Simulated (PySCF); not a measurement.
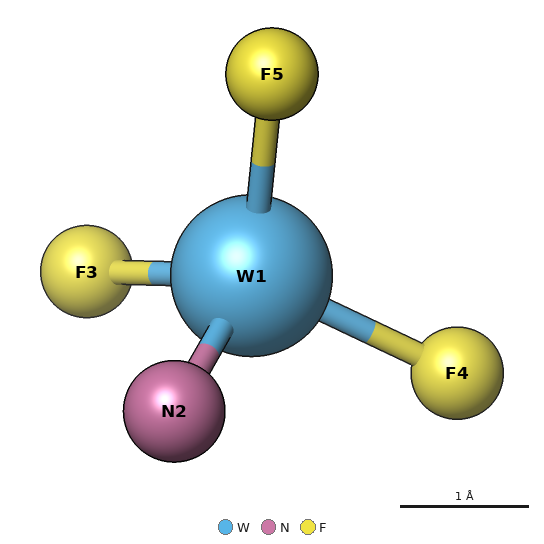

The atoms are numbered. The species is neutral and a spin singlet. The geometry was computed by an optimisation with PBE0/def2-SVP with core potentials.

> What is the geometry at W1?

W1 has 4 neighbours (N2 at 1.65, F3 at 1.86, F4 at 1.86, F5 at 1.86 Å); the arrangement is tetrahedral.

The search tried a few shapes and spins; others may lie lower.

The run behind this (5 atoms in its input) needed 64 s on 2 threads of Arm Neoverse N1. The host was shared with other jobs, which can slow a run.
